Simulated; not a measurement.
# Which axis? Three views of NaClO₃

NaClO₃ in the trigonal space group R3m, a = 5.412 Å and c = 8.681 Å. Cell and atoms were relaxed with PBEsol.

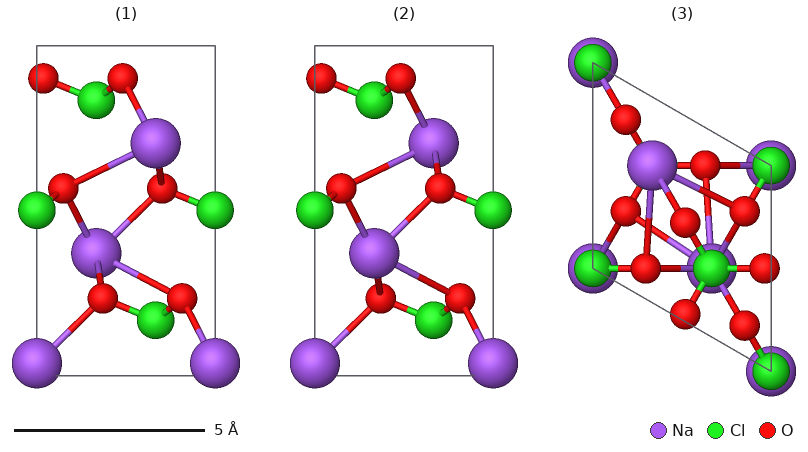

**Which panel looks down c?** Panel (3). Down c the outline of a hexagonal cell is a rhombus with angles of 60° and 120°, 5.41 Å on a side. The other two show rectangles of 4.69 by 8.68 Å, since a and b make an angle of 120° and so one of them is seen foreshortened.

Atoms that lie behind one another merge in such a view: the 21 balls drawn show at 14 places down a, 14 places down b and 15 places down c.

This arrangement was built for the calculation; it isn't taken from a measured crystal.

The run (cell relaxation, PBEsol, NaClO3, 5 atoms, k-mesh 6×6×6, cutoff 420 eV) took 5 s on 8 threads of Arm Neoverse V2, shared host.
